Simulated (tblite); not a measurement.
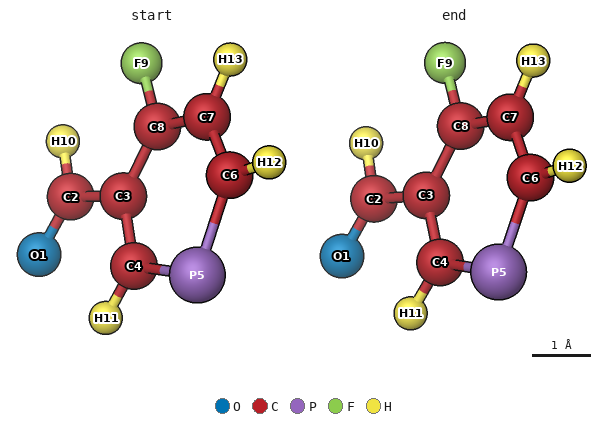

The structure of C₆H₄FOP before (left) and after (right) a relaxation, at one scale.

A ball-and-stick model, seen from a free direction.

Computed with tblite 0.8.0, GFN2-xTB geometry optimisation, gas phase. 

> Summarise the run.

After 22 geometry steps the energy has fallen by 7.63 kcal/mol. The largest moves after the best rigid fit, 0.089 Å, are those of C4 and H11. By element the largest moves are C 0.089 Å, H 0.088 Å, P 0.074 Å, O 0.029 Å, F 0.014 Å. Near-neighbour distances that change, for instance: C4–P5 1.840 → 1.730 Å, P5–C6 1.833 → 1.741 Å, C3–C4 1.405 → 1.390 Å, C7–C8 1.395 → 1.384 Å. Bond angles that change, for instance: C3–C4–H11 120.5° → 115.6°, C3–C4–P5 122.6° → 126.5°, C4–C3–C8 124.9° → 121.2°. The run took 0.11 s on 1 thread of Intel(R) Xeon(R) 6975P-C, with other jobs on the host.
